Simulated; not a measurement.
**Molecular dynamics, with input and output: GeLiH$_{3}$ (part 1 of 3)**

GeLiH$_{3}$, computed with RKS BLYP-D4/def2-SVPD.

It belongs to a series of runs on one base structure; here: dynamics from the start.

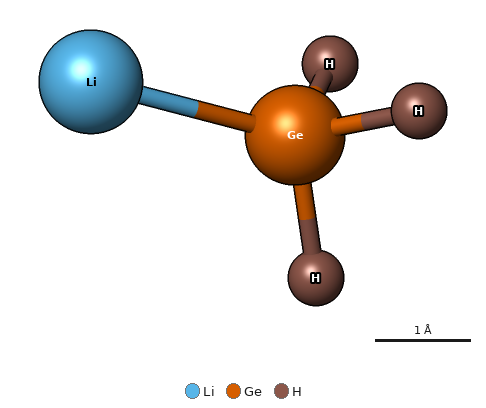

The input geometry (ball-and-stick view, seen at a tilt). Sticks mark near contacts. Bond lengths as drawn: Ge–H 1.58 Å and Ge–Li 2.46 Å.

The input:
```yaml
crystal:
  periodic: [false, false, false]
  atoms:
    - { symbol: Li, position_ang: [-0.971054, -1.030984, 1.936116] }
    - { symbol: Ge, position_ang: [0.023227, 0.024968, -0.047498] }
    - { symbol: H, position_ang: [-0.944668, 0.36427, -1.247999] }
    - { symbol: H, position_ang: [0.736101, 1.418631, 0.159336] }
    - { symbol: H, position_ang: [1.156394, -0.776886, -0.799955] }
basis:
  gaussian: { orbitals: def2-SVPD }
hamiltonian:
  xc: blyp
  dispersion: d4
md:
  timestep: 0.25
  n_steps: 150
  ensemble: nvt_langevin
  temperature: 1000.0
  initial_velocities: maxwell_boltzmann
  seed: 371158
  friction: 0.02
scf:
  lower_state_search: "off"
```

Run as:
```bash
dft run input.yaml --threads 1 --pin off --max-ram 2048MiB --backend cpu --events-out ev --progress --plain --runs-dir out
```

Output:
```
Engine: dft, aarch64-unknown-linux-gnu
Functional definition: BLYP
  parameter beta = 0.0042
  parameter a = 0.04918
  parameter b = 0.132
  parameter c = 0.2533
  parameter d = 0.349
  exchange = b88_x(beta = beta)
  correlation = lyp_c(a = a, b = b, c = c, d = d)
these checks for a lower state are left out or cut short: stability, starts, cluster_reference, orbital_swaps, neighbouring_geometries, increment
750 factors; their error is unknown
mean field evaluation 1: about -56763.5275 eV, gradient 2.3e1 eV
mean field evaluation 2: about -56762.8533 eV, gradient 2.1e1 eV
mean field evaluation 4: about -56765.2993 eV, gradient 1.3e0 eV
mean field evaluation 8: about -56765.2733 eV, gradient 8.7e-2 eV
mean field evaluation 16: about -56765.2734 eV, gradient 4.2e-6 eV
mean field -56765.27336910 eV, -2086.0853194300 hartree, gradient 4.2e-6 eV, S^2 0.000000; 0 other end points of the search recorded, 0 dependent functions left out
the calculation of the forces begins
reference -56765.27372509 eV, -2086.0853325127 hartree; 19, 19 occupied and 55, 55 virtual orbitals, 750 factors
md step     0: t =     0.00 fs  T =   800.0 K  F+E_penalty+E_count = -56765.39587068 eV  E_kin = 0.517040 eV  (13 SCF iters)
these checks for a lower state are left out or cut short: stability, starts, cluster_reference, orbital_swaps, neighbouring_geometries, increment
750 factors; their error is unknown
mean field -56765.27197956 eV, -2086.0852683654 hartree, gradient 2.0e-6 eV, S^2 0.000000; 0 other end points of the search recorded, 0 dependent functions left out
the calculation of the forces begins
reference -56765.27233593 eV, -2086.0852814617 hartree; 19, 19 occupied and 55, 55 virtual orbitals, 750 factors
md step     1: t =     0.25 fs  T =   799.5 K  F+E_penalty+E_count = -56765.39455161 eV  E_kin = 0.516688 eV  (18 SCF iters, 3 dispersion substeps)
[... from here on the SCF iterations and repeated set-up lines of each step are left out, up to the last step ...]
md step     2: t =     0.50 fs  T =   858.9 K  F+E_penalty+E_count = -56765.39058159 eV  E_kin = 0.555109 eV  (18 SCF iters, 3 dispersion substeps)
md step     3: t =     0.75 fs  T =   895.9 K  F+E_penalty+E_count = -56765.38381955 eV  E_kin = 0.579034 eV  (18 SCF iters, 3 dispersion substeps)
md step     4: t =     1.00 fs  T =   874.2 K  F+E_penalty+E_count = -56765.37442334 eV  E_kin = 0.564984 eV  (18 SCF iters, 3 dispersion substeps)
md step     5: t =     1.25 fs  T =   885.2 K  F+E_penalty+E_count = -56765.36268434 eV  E_kin = 0.572098 eV  (18 SCF iters, 3 dispersion substeps)
md step     6: t =     1.50 fs  T =   889.5 K  F+E_penalty+E_count = -56765.34850133 eV  E_kin = 0.574852 eV  (18 SCF iters, 3 dispersion substeps)
md step     7: t =     1.75 fs  T =   842.1 K  F+E_penalty+E_count = -56765.33219287 eV  E_kin = 0.544269 eV  (18 SCF iters, 3 dispersion substeps)
md step     8: t =     2.00 fs  T =   762.5 K  F+E_penalty+E_count = -56765.31491854 eV  E_kin = 0.492818 eV  (19 SCF iters, 3 dispersion substeps)
md step     9: t =     2.25 fs  T =   707.1 K  F+E_penalty+E_count = -56765.29731523 eV  E_kin = 0.456974 eV  (19 SCF iters, 3 dispersion substeps)
md step    10: t =     2.50 fs  T =   620.4 K  F+E_penalty+E_count = -56765.28042836 eV  E_kin = 0.400940 eV  (19 SCF iters, 3 dispersion substeps)
md step    11: t =     2.75 fs  T =   615.9 K  F+E_penalty+E_count = -56765.26588215 eV  E_kin = 0.398056 eV  (19 SCF iters, 3 dispersion substeps)
md step    12: t =     3.00 fs  T =   617.6 K  F+E_penalty+E_count = -56765.25365825 eV  E_kin = 0.399137 eV  (19 SCF iters, 3 dispersion substeps)
md step    13: t =     3.25 fs  T =   610.2 K  F+E_penalty+E_count = -56765.24339889 eV  E_kin = 0.394344 eV  (19 SCF iters, 3 dispersion substeps)
md step    14: t =     3.50 fs  T =   565.2 K  F+E_penalty+E_count = -56765.23489603 eV  E_kin = 0.365319 eV  (19 SCF iters, 3 dispersion substeps)
md step    15: t =     3.75 fs  T =   530.9 K  F+E_penalty+E_count = -56765.22730124 eV  E_kin = 0.343114 eV  (19 SCF iters, 3 dispersion substeps)
md step    16: t =     4.00 fs  T =   541.9 K  F+E_penalty+E_count = -56765.22013891 eV  E_kin = 0.350247 eV  (19 SCF iters, 3 dispersion substeps)
md step    17: t =     4.25 fs  T =   560.5 K  F+E_penalty+E_count = -56765.21392742 eV  E_kin = 0.362240 eV  (19 SCF iters, 3 dispersion substeps)
md step    18: t =     4.50 fs  T =   607.4 K  F+E_penalty+E_count = -56765.20885638 eV  E_kin = 0.392571 eV  (19 SCF iters, 3 dispersion substeps)
md step    19: t =     4.75 fs  T =   662.9 K  F+E_penalty+E_count = -56765.20472279 eV  E_kin = 0.428463 eV  (19 SCF iters, 3 dispersion substeps)
md step    20: t =     5.00 fs  T =   654.8 K  F+E_penalty+E_count = -56765.20168735 eV  E_kin = 0.423218 eV  (19 SCF iters, 3 dispersion substeps)
md step    21: t =     5.25 fs  T =   722.9 K  F+E_penalty+E_count = -56765.19856448 eV  E_kin = 0.467203 eV  (19 SCF iters, 3 dispersion substeps)
md step    22: t =     5.50 fs  T =   736.1 K  F+E_penalty+E_count = -56765.19511087 eV  E_kin = 0.475718 eV  (19 SCF iters, 3 dispersion substeps)
md step    23: t =     5.75 fs  T =   710.5 K  F+E_penalty+E_count = -56765.19287774 eV  E_kin = 0.459169 eV  (19 SCF iters, 3 dispersion substeps)
md step    24: t =     6.00 fs  T =   692.1 K  F+E_penalty+E_count = -56765.19234510 eV  E_kin = 0.447316 eV  (20 SCF iters, 3 dispersion substeps)
md step    25: t =     6.25 fs  T =   641.0 K  F+E_penalty+E_count = -56765.19370438 eV  E_kin = 0.414292 eV  (20 SCF iters, 3 dispersion substeps)
md step    26: t =     6.50 fs  T =   649.8 K  F+E_penalty+E_count = -56765.19566837 eV  E_kin = 0.419940 eV  (19 SCF iters, 3 dispersion substeps)
md step    27: t =     6.75 fs  T =   646.1 K  F+E_penalty+E_count = -56765.19810302 eV  E_kin = 0.417564 eV  (20 SCF iters, 3 dispersion substeps)
md step    28: t =     7.00 fs  T =   641.7 K  F+E_penalty+E_count = -56765.20174512 eV  E_kin = 0.414744 eV  (20 SCF iters, 3 dispersion substeps)
md step    29: t =     7.25 fs  T =   624.5 K  F+E_penalty+E_count = -56765.20607989 eV  E_kin = 0.403629 eV  (20 SCF iters, 3 dispersion substeps)
md step    30: t =     7.50 fs  T =   686.0 K  F+E_penalty+E_count = -56765.21097688 eV  E_kin = 0.443367 eV  (20 SCF iters, 3 dispersion substeps)
md step    31: t =     7.75 fs  T =   754.2 K  F+E_penalty+E_count = -56765.21674050 eV  E_kin = 0.487468 eV  (20 SCF iters, 3 dispersion substeps)
md step    32: t =     8.00 fs  T =   720.3 K  F+E_penalty+E_count = -56765.22332591 eV  E_kin = 0.465507 eV  (20 SCF iters, 3 dispersion substeps)
md step    33: t =     8.25 fs  T =   702.1 K  F+E_penalty+E_count = -56765.22985640 eV  E_kin = 0.453746 eV  (20 SCF iters, 3 dispersion substeps)
md step    34: t =     8.50 fs  T =   710.9 K  F+E_penalty+E_count = -56765.23554280 eV  E_kin = 0.459426 eV  (19 SCF iters, 3 dispersion substeps)
md step    35: t =     8.75 fs  T =   724.9 K  F+E_penalty+E_count = -56765.24020321 eV  E_kin = 0.468506 eV  (19 SCF iters, 3 dispersion substeps)
md step    36: t =     9.00 fs  T =   706.7 K  F+E_penalty+E_count = -56765.24446670 eV  E_kin = 0.456751 eV  (19 SCF iters, 3 dispersion substeps)
md step    37: t =     9.25 fs  T =   700.0 K  F+E_penalty+E_count = -56765.24912542 eV  E_kin = 0.452441 eV  (19 SCF iters, 3 dispersion substeps)
md step    38: t =     9.50 fs  T =   727.1 K  F+E_penalty+E_count = -56765.25329148 eV  E_kin = 0.469921 eV  (19 SCF iters, 3 dispersion substeps)
md step    39: t =     9.75 fs  T =   709.0 K  F+E_penalty+E_count = -56765.25666457 eV  E_kin = 0.458242 eV  (19 SCF iters, 3 dispersion substeps)
md step    40: t =    10.00 fs  T =   715.8 K  F+E_penalty+E_count = -56765.25934915 eV  E_kin = 0.462597 eV  (19 SCF iters, 3 dispersion substeps)
md step    41: t =    10.25 fs  T =   727.8 K  F+E_penalty+E_count = -56765.26096487 eV  E_kin = 0.470402 eV  (19 SCF iters, 3 dispersion substeps)
md step    42: t =    10.50 fs  T =   668.6 K  F+E_penalty+E_count = -56765.26188042 eV  E_kin = 0.432127 eV  (19 SCF iters, 3 dispersion substeps)
md step    43: t =    10.75 fs  T =   583.1 K  F+E_penalty+E_count = -56765.26290254 eV  E_kin = 0.376869 eV  (19 SCF iters, 3 dispersion substeps)
md step    44: t =    11.00 fs  T =   540.6 K  F+E_penalty+E_count = -56765.26355808 eV  E_kin = 0.349358 eV  (19 SCF iters, 3 dispersion substeps)
md step    45: t =    11.25 fs  T =   478.7 K  F+E_penalty+E_count = -56765.26310461 eV  E_kin = 0.309379 eV  (19 SCF iters, 3 dispersion substeps)
md step    46: t =    11.50 fs  T =   481.8 K  F+E_penalty+E_count = -56765.26204108 eV  E_kin = 0.311407 eV  (19 SCF iters, 3 dispersion substeps)
md step    47: t =    11.75 fs  T =   542.4 K  F+E_penalty+E_count = -56765.26026403 eV  E_kin = 0.350581 eV  (19 SCF iters, 3 dispersion substeps)
md step    48: t =    12.00 fs  T =   461.6 K  F+E_penalty+E_count = -56765.25788362 eV  E_kin = 0.298336 eV  (19 SCF iters, 3 dispersion substeps)
md step    49: t =    12.25 fs  T =   515.0 K  F+E_penalty+E_count = -56765.25539561 eV  E_kin = 0.332831 eV  (19 SCF iters, 3 dispersion substeps)
md step    50: t =    12.50 fs  T =   510.1 K  F+E_penalty+E_count = -56765.25238934 eV  E_kin = 0.329666 eV  (19 SCF iters, 3 dispersion substeps)
md step    51: t =    12.75 fs  T =   546.0 K  F+E_penalty+E_count = -56765.24908170 eV  E_kin = 0.352857 eV  (19 SCF iters, 3 dispersion substeps)
md step    52: t =    13.00 fs  T =   459.8 K  F+E_penalty+E_count = -56765.24642013 eV  E_kin = 0.297196 eV  (19 SCF iters, 3 dispersion substeps)
md step    53: t =    13.25 fs  T =   438.9 K  F+E_penalty+E_count = -56765.24434350 eV  E_kin = 0.283689 eV  (19 SCF iters, 3 dispersion substeps)
md step    54: t =    13.50 fs  T =   451.6 K  F+E_penalty+E_count = -56765.24259877 eV  E_kin = 0.291857 eV  (19 SCF iters, 3 dispersion substeps)
md step    55: t =    13.75 fs  T =   451.3 K  F+E_penalty+E_count = -56765.24100922 eV  E_kin = 0.291680 eV  (19 SCF iters, 3 dispersion substeps)
md step    56: t =    14.00 fs  T =   475.3 K  F+E_penalty+E_count = -56765.24003095 eV  E_kin = 0.307190 eV  (19 SCF iters, 3 dispersion substeps)
md step    57: t =    14.25 fs  T =   523.2 K  F+E_penalty+E_count = -56765.24046926 eV  E_kin = 0.338141 eV  (19 SCF iters, 3 dispersion substeps)
md step    58: t =    14.50 fs  T =   561.3 K  F+E_penalty+E_count = -56765.24201367 eV  E_kin = 0.362753 eV  (19 SCF iters, 3 dispersion substeps)
md step    59: t =    14.75 fs  T =   543.9 K  F+E_penalty+E_count = -56765.24439398 eV  E_kin = 0.351497 eV  (19 SCF iters, 3 dispersion substeps)
md step    60: t =    15.00 fs  T =   599.8 K  F+E_penalty+E_count = -56765.24693210 eV  E_kin = 0.387653 eV  (19 SCF iters, 3 dispersion substeps)
md step    61: t =    15.25 fs  T =   577.8 K  F+E_penalty+E_count = -56765.24970679 eV  E_kin = 0.373443 eV  (18 SCF iters, 3 dispersion substeps)
md step    62: t =    15.50 fs  T =   587.9 K  F+E_penalty+E_count = -56765.25258941 eV  E_kin = 0.379969 eV  (18 SCF iters, 3 dispersion substeps)
md step    63: t =    15.75 fs  T =   659.5 K  F+E_penalty+E_count = -56765.25568383 eV  E_kin = 0.426251 eV  (19 SCF iters, 3 dispersion substeps)
md step    64: t =    16.00 fs  T =   631.3 K  F+E_penalty+E_count = -56765.26018690 eV  E_kin = 0.408005 eV  (19 SCF iters, 3 dispersion substeps)
md step    65: t =    16.25 fs  T =   623.0 K  F+E_penalty+E_count = -56765.26539170 eV  E_kin = 0.402643 eV  (17 SCF iters, 3 dispersion substeps)
md step    66: t =    16.50 fs  T =   647.6 K  F+E_penalty+E_count = -56765.27062309 eV  E_kin = 0.418565 eV  (17 SCF iters, 3 dispersion substeps)
md step    67: t =    16.75 fs  T =   595.7 K  F+E_penalty+E_count = -56765.27594304 eV  E_kin = 0.385023 eV  (18 SCF iters, 3 dispersion substeps)
md step    68: t =    17.00 fs  T =   602.8 K  F+E_penalty+E_count = -56765.28093453 eV  E_kin = 0.389562 eV  (18 SCF iters, 3 dispersion substeps)
md step    69: t =    17.25 fs  T =   580.9 K  F+E_penalty+E_count = -56765.28499095 eV  E_kin = 0.375434 eV  (18 SCF iters, 3 dispersion substeps)
md step    70: t =    17.50 fs  T =   510.7 K  F+E_penalty+E_count = -56765.28829078 eV  E_kin = 0.330067 eV  (18 SCF iters, 3 dispersion substeps)
md step    71: t =    17.75 fs  T =   498.9 K  F+E_penalty+E_count = -56765.29210235 eV  E_kin = 0.322408 eV  (18 SCF iters, 3 dispersion substeps)
md step    72: t =    18.00 fs  T =   455.1 K  F+E_penalty+E_count = -56765.29599589 eV  E_kin = 0.294104 eV  (18 SCF iters, 3 dispersion substeps)
md step    73: t =    18.25 fs  T =   501.5 K  F+E_penalty+E_count = -56765.29940980 eV  E_kin = 0.324140 eV  (18 SCF iters, 3 dispersion substeps)
md step    74: t =    18.50 fs  T =   484.9 K  F+E_penalty+E_count = -56765.30268602 eV  E_kin = 0.313385 eV  (19 SCF iters, 3 dispersion substeps)
md step    75: t =    18.75 fs  T =   517.7 K  F+E_penalty+E_count = -56765.30610845 eV  E_kin = 0.334596 eV  (19 SCF iters, 3 dispersion substeps)
md step    76: t =    19.00 fs  T =   526.7 K  F+E_penalty+E_count = -56765.30997342 eV  E_kin = 0.340423 eV  (19 SCF iters, 3 dispersion substeps)
md step    77: t =    19.25 fs  T =   590.6 K  F+E_penalty+E_count = -56765.31392538 eV  E_kin = 0.381699 eV  (19 SCF iters, 3 dispersion substeps)
md step    78: t =    19.50 fs  T =   574.6 K  F+E_penalty+E_count = -56765.31738078 eV  E_kin = 0.371360 eV  (19 SCF iters, 3 dispersion substeps)
md step    79: t =    19.75 fs  T =   523.1 K  F+E_penalty+E_count = -56765.31948707 eV  E_kin = 0.338072 eV  (19 SCF iters, 3 dispersion substeps)
md step    80: t =    20.00 fs  T =   536.5 K  F+E_penalty+E_count = -56765.32012767 eV  E_kin = 0.346713 eV  (19 SCF iters, 3 dispersion substeps)
md step    81: t =    20.25 fs  T =   507.2 K  F+E_penalty+E_count = -56765.31929553 eV  E_kin = 0.327796 eV  (19 SCF iters, 3 dispersion substeps)
md step    82: t =    20.50 fs  T =   544.8 K  F+E_penalty+E_count = -56765.31662836 eV  E_kin = 0.352104 eV  (19 SCF iters, 3 dispersion substeps)
md step    83: t =    20.75 fs  T =   548.9 K  F+E_penalty+E_count = -56765.31299600 eV  E_kin = 0.354741 eV  (19 SCF iters, 3 dispersion substeps)
md step    84: t =    21.00 fs  T =   578.8 K  F+E_penalty+E_count = -56765.30949792 eV  E_kin = 0.374092 eV  (19 SCF iters, 3 dispersion substeps)
md step    85: t =    21.25 fs  T =   574.7 K  F+E_penalty+E_count = -56765.30578212 eV  E_kin = 0.371439 eV  (19 SCF iters, 3 dispersion substeps)
md step    86: t =    21.50 fs  T =   516.7 K  F+E_penalty+E_count = -56765.30164401 eV  E_kin = 0.333912 eV  (19 SCF iters, 3 dispersion substeps)
md step    87: t =    21.75 fs  T =   465.1 K  F+E_penalty+E_count = -56765.29783269 eV  E_kin = 0.300596 eV  (19 SCF iters, 3 dispersion substeps)
md step    88: t =    22.00 fs  T =   492.8 K  F+E_penalty+E_count = -56765.29439705 eV  E_kin = 0.318482 eV  (19 SCF iters, 3 dispersion substeps)
md step    89: t =    22.25 fs  T =   459.3 K  F+E_penalty+E_count = -56765.29115037 eV  E_kin = 0.296851 eV  (19 SCF iters, 3 dispersion substeps)
md step    90: t =    22.50 fs  T =   463.6 K  F+E_penalty+E_count = -56765.28882316 eV  E_kin = 0.299608 eV  (19 SCF iters, 3 dispersion substeps)
md step    91: t =    22.75 fs  T =   453.4 K  F+E_penalty+E_count = -56765.28728964 eV  E_kin = 0.293027 eV  (19 SCF iters, 3 dispersion substeps)
md step    92: t =    23.00 fs  T =   438.5 K  F+E_penalty+E_count = -56765.28611236 eV  E_kin = 0.283434 eV  (18 SCF iters, 3 dispersion substeps)
md step    93: t =    23.25 fs  T =   515.6 K  F+E_penalty+E_count = -56765.28506840 eV  E_kin = 0.333258 eV  (18 SCF iters, 3 dispersion substeps)
```

Timing: the BLYP-D4/def2-SVPD dynamics run behind this (5 atoms in its input) took 2.7 min of wall time on one thread of Arm Neoverse V1, with a peak memory of 0.094 GiB. The host was shared, and the program was a development build.
